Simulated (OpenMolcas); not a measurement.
# A workflow on H2O (water)

We compute a series of 9 runs (HF/3-21G, CASSCF(8,6)/3-21G, CASPT2(8,6)/3-21G, CASPT2[IPEA 0](8,6)/3-21G, SC-NEVPT2(8,6)/3-21G, PC-NEVPT2(8,6)/3-21G, MC-PDFT[tPBE](8,6)/3-21G, MRCI(8,6)/3-21G, and more) of H2O (water). 

The calculation is run with OpenMolcas 26.06.

### Step 1. The structure to begin with

H2O: 3 atoms, total charge 0, spin state singlet. SMILES: `O`. The O1–H2 distance was set to 1.199 Å, away from the relaxed value.

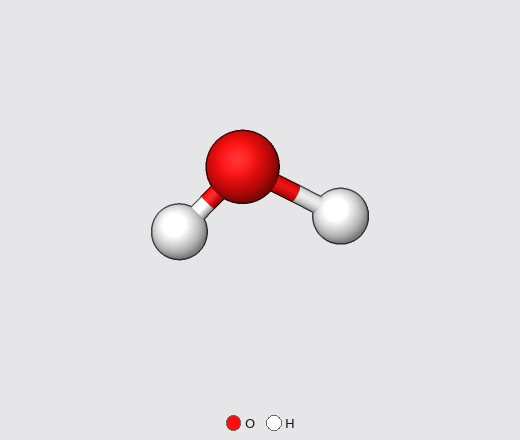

Viewed from a chosen angle; oxygen red, hydrogen white.

### Step 2. The energy at HF/3-21G (run 1)

input.xyz

```xyz
3

O     -0.495039     0.113132    -0.254598
H      0.466500     0.548400     0.315300
H     -0.356139    -0.835668    -0.288698
```

step1.input

```
&GATEWAY
BasLib
$CurrDir
Coord
input.xyz
Basis
3-21G
Group
NoSym
&SEWARD
&SCF
PrOrbitals
1 1
```

The basis set 3-21G is read from a file made from the Basis Set Exchange's data (not shown).

On the command line:

```bash
$ export MOLCAS_MEM=1860
$ pymolcas step1.input > step1.log
```

Log, shortened:

```text
--- Start Module: gateway ---
[...]
--- Stop Module: gateway /rc=_RC_ALL_IS_WELL_ ---
--- Start Module: seward ---
[...]
      Basis functions           13
--- Stop Module: seward /rc=_RC_ALL_IS_WELL_ ---
--- Start Module: scf ---
[...]
       Convergence after   9 Iterations
[...]
::    Total SCF energy                                -75.5533859097
[...]
      Total spin, S                                     0.0000000000
[...]
      Total electronic charge=   10.000000
      Total            charge=   -0.000000
[...]
      Dipole Moment (debye):
      Origin of the operator (angstrom)=   -0.4335    0.0844   -0.2246
                   X=  1.8408E+00               Y= -1.2643E+00               Z=  8.4965E-01           Total=  2.3894E+00
      Quadrupole Moment (debye*angstrom):
[...]
--- Stop Module: scf /rc=_RC_ALL_IS_WELL_ ---
[...]
```

Wall time 1.5 s (1 thread of Arm Neoverse V1, shared host); peak memory 0.37 GiB.

### Step 3. The energy at CASSCF(8,6)/3-21G (run 2)

input.xyz is that of step 2.

step2.input

```
>>> EXPORT MOLCAS_PRINT=2
&GATEWAY
BasLib=$CurrDir
Coord=input.xyz
Basis=3-21G
Group=NoSym
&SEWARD
&RASSCF
FileOrb=$CurrDir/step1.ScfOrb
Spin=1
Nactel=8 0 0
Inactive=1
Ras2=6
OrbListing=Nothing
```

The basis set 3-21G is read from a file made from the Basis Set Exchange's data (not shown).

On the command line:

```bash
$ export MOLCAS_MEM=1860
$ pymolcas step2.input > step2.log
```

Log, shortened:

```text
--- Start Module: gateway ---
[...]
--- Stop Module: gateway /rc=_RC_ALL_IS_WELL_ ---
--- Start Module: seward ---
[...]
      Basis functions           13
--- Stop Module: seward /rc=_RC_ALL_IS_WELL_ ---
--- Start Module: rasscf ---
[...]
      Number of active orbitals                  6
[...]
      Spin quantum number                      0.0
[...]
      Active orbitals                            6
[...]
      Number of CSFs                           105
[...]
      Number of root(s) required                 1
[...]
      Convergence after 11 iterations
[...]
      printout of CI-coefficients larger than  0.05 for root  1
      energy=     -75.619394
      conf/sym  111111     Coeff  Weight
             1  222200  -0.98050 0.96138
            31  220220   0.15323 0.02348
            52  202202   0.09549 0.00912
      Natural orbitals and occupation numbers for root  1
      sym 1:   1.998371   1.976568   1.947936   1.999137   0.053525   0.024464
      ************************************************************************************************************************
      *                                                    Final results                                                     *
[...]
::    RASSCF root number  1 Total energy:    -75.61939419
[...]
      Total electronic charge=   10.000000
      Total            charge=   -0.000000
[...]
      Dipole Moment (debye):
      Origin of the operator (angstrom)=   -0.4335    0.0844   -0.2246
                   X=  1.6006E+00               Y= -1.2429E+00               Z=  7.2223E-01           Total=  2.1513E+00
      Quadrupole Moment (debye*angstrom):
[...]
--- Stop Module: rasscf /rc=_RC_ALL_IS_WELL_ ---
[...]
```

Run time: 1.7 s. Hardware: 1 thread of Arm Neoverse V1, shared host; peak memory 0.37 GiB.

Runs 3 to 6 aren't shown in full; the table further down has their settings and results.

### Step 4. The energy at MC-PDFT[tPBE](8,6)/3-21G (run 7)

input.xyz is that of step 3.

step7.input

```
&GATEWAY
 BASLIB=$CurrDir
 COORD=input.xyz
 BASIS=3-21G
 GROUP=NoSym

&SEWARD

&RASSCF
 FILEORB=$CurrDir/step2.RasOrb
 SPIN=1
 NACTEL=8 0 0
 INACTIVE=1
 RAS2=6
 ORBLISTING=Nothing

&MCPDFT
 KSDFT=T:PBE
```

The basis set 3-21G is read from a file made from the Basis Set Exchange's data (not shown).

On the command line:

```bash
$ export MOLCAS_MEM=1860
$ pymolcas step7.input > step7.log
```

Log, shortened:

```text
--- Start Module: gateway ---
[...]
--- Stop Module: gateway /rc=_RC_ALL_IS_WELL_ ---
[...]
      Basis functions           13
[...]
--- Start Module: rasscf ---
[...]
      Number of active orbitals                  6
[...]
      Spin quantum number                      0.0
[...]
      Active orbitals                            6
[...]
      Number of CSFs                           105
[...]
      Number of root(s) required                 1
[...]
      Convergence after  4 iterations
[...]
      printout of CI-coefficients larger than  0.05 for root  1
      energy=     -75.619394
      conf/sym  111111     Coeff  Weight
             1  222200  -0.98050 0.96138
            31  220220   0.15323 0.02348
            52  202202   0.09549 0.00912
      Natural orbitals and occupation numbers for root  1
      sym 1:   1.998371   1.976568   1.947935   1.999137   0.053525   0.024464
      ************************************************************************************************************************
      *                                                    Final results                                                     *
[...]
::    RASSCF root number  1 Total energy:    -75.61939419
[...]
      Total electronic charge=   10.000000
      Total            charge=   -0.000000
[...]
      Dipole Moment (debye):
      Origin of the operator (angstrom)=   -0.4335    0.0844   -0.2246
                   X=  1.6006E+00               Y= -1.2429E+00               Z=  7.2223E-01           Total=  2.1513E+00
      Quadrupole Moment (debye*angstrom):
[...]
--- Stop Module: rasscf /rc=_RC_ALL_IS_WELL_ ---
--- Start Module: mcpdft ---
[...]
 ###    WARNING: Deprecation warning: KSDF should be replaced                ###
 ###    with FUNC keyword                                                    ###
 ###############################################################################
[...]
::    MCPDFT root number  1 Total energy:    -75.85737173
--- Stop Module: mcpdft /rc=_RC_ALL_IS_WELL_ ---
[...]
```

Run time: 1.8 s. Hardware: 1 thread of Arm Neoverse V1, shared host; peak memory 0.37 GiB.

Run 8 isn't shown in full; the table further down has it.

### Step 5. A single-point energy at MRACPF(8,6)/3-21G (run 9)

input.xyz is that of step 4.

step9.inp

```
&GATEWAY
BASLIB=$CurrDir
COORD=input.xyz
BASIS=3-21G
GROUP=NoSym
&SEWARD
&RASSCF
FILEORB=$CurrDir/step2.RasOrb
SPIN=1
NACTEL=8 0 0
INACTIVE=1
RAS2=6
ORBLISTING=Nothing
&MOTRA
LUMORB
FROZEN=1
&GUGA
ELECTRONS=8
SPIN=1
INACTIVE=0
ACTIVE=6
CIALL=1
&MRCI
ACPF
```

The basis set 3-21G is read from a file made from the Basis Set Exchange's data (not shown).

On the command line:

```bash
$ export MOLCAS_MEM=1860
$ pymolcas step9.inp > step9.log
```

Log, shortened:

```text
--- Start Module: gateway ---
[...]
--- Stop Module: gateway /rc=_RC_ALL_IS_WELL_ ---
[...]
      Basis functions           13
[...]
      Number of active orbitals                  6
[...]
      Spin quantum number                      0.0
[...]
      Active orbitals                            6
[...]
      Number of CSFs                           105
[...]
      Number of root(s) required                 1
[...]
      Convergence after  4 iterations
[...]
      printout of CI-coefficients larger than  0.05 for root  1
      energy=     -75.619394
      conf/sym  111111     Coeff  Weight
             1  222200  -0.98050 0.96138
            31  220220   0.15323 0.02348
            52  202202   0.09549 0.00912
      Natural orbitals and occupation numbers for root  1
      sym 1:   1.998371   1.976568   1.947935   1.999137   0.053525   0.024464
      ************************************************************************************************************************
      *                                                    Final results                                                     *
[...]
::    RASSCF root number  1 Total energy:    -75.61939419
[...]
      Dipole Moment (debye):
      Origin of the operator (angstrom)=   -0.4335    0.0844   -0.2246
                   X=  1.6006E+00               Y= -1.2429E+00               Z=  7.2223E-01           Total=  2.1513E+00
      Quadrupole Moment (debye*angstrom):
[...]
      *** WARNING: Default frozen orbitals is overwritten by user input.
      *** Default values:   1
[...]
--- Start Module: guga ---
[...]
--- Stop Module: guga /rc=_RC_ALL_IS_WELL_ ---
--- Start Module: mrci ---
[...]
       USE THE DEFAULT ACPF G-VALUE GFAC=  0.25000000000000000
[...]
    MR ACPF CALCULATION.
[...]
            REFERENCE CI ENERGY:   -75.61939419
[...]
        ACPF CORRELATION ENERGY:    -0.07492749
                    ACPF ENERGY:   -75.69432168
[...]
      Total electronic charge=   10.000000
      Total            charge=    0.000000
[...]
  ACPF State   1     Total energy:    -75.69432168
[...]
--- Stop Module: mrci /rc=_RC_ALL_IS_WELL_ ---
[...]
```

Run time: 1.9 s. Hardware: 1 thread of Arm Neoverse V1, shared host; peak memory 0.37 GiB.

### Step 6. All runs side by side

```tsv
run	level	active rule	inactive	energy (Eh)	dipole moment (D) of the reference	wall time
1	HF/3-21G	–	–	-75.553386	2.39	1.5 s
2	CASSCF(8,6)/3-21G	full valence	1	-75.619394	2.15	1.7 s
3	CASPT2(8,6)/3-21G	full valence	1	-75.688046	2.15	1.6 s
4	CASPT2[IPEA 0](8,6)/3-21G	full valence	1	-75.688351	2.15	1.6 s
5	SC-NEVPT2(8,6)/3-21G	full valence	1	-75.686111	2.15	1.7 s
6	PC-NEVPT2(8,6)/3-21G	full valence	1	-75.687348	2.15	1.7 s
7	MC-PDFT[tPBE](8,6)/3-21G	full valence	1	-75.857372	2.15	1.8 s
8	MRCI(8,6)/3-21G	full valence	1	-75.693325	2.15	1.9 s
9	MRACPF(8,6)/3-21G	full valence	1	-75.694322	2.15	1.9 s
```

### Step 7. Outcome

| quantity | value |
| --- | --- |
| run 9, MRACPF(8,6)/3-21G: total energy | -75.69432 Eh |
| run 9, MRACPF(8,6)/3-21G: dipole moment (CASSCF density) | 2.15 D |

**Reading.** Below the HF energy at the same shape and in the same basis (3-21G): CASSCF(8,6) -66.0 mEh; CASPT2(8,6) -134.7 mEh; CASPT2[IPEA 0](8,6) -135.0 mEh; SC-NEVPT2(8,6) -132.7 mEh; PC-NEVPT2(8,6) -134.0 mEh; MRCI(8,6) -139.9 mEh. Active-space methods hold only the correlation inside their space unless a perturbation or CI step follows. All runs together took 16 s, the longest 1.9 s.
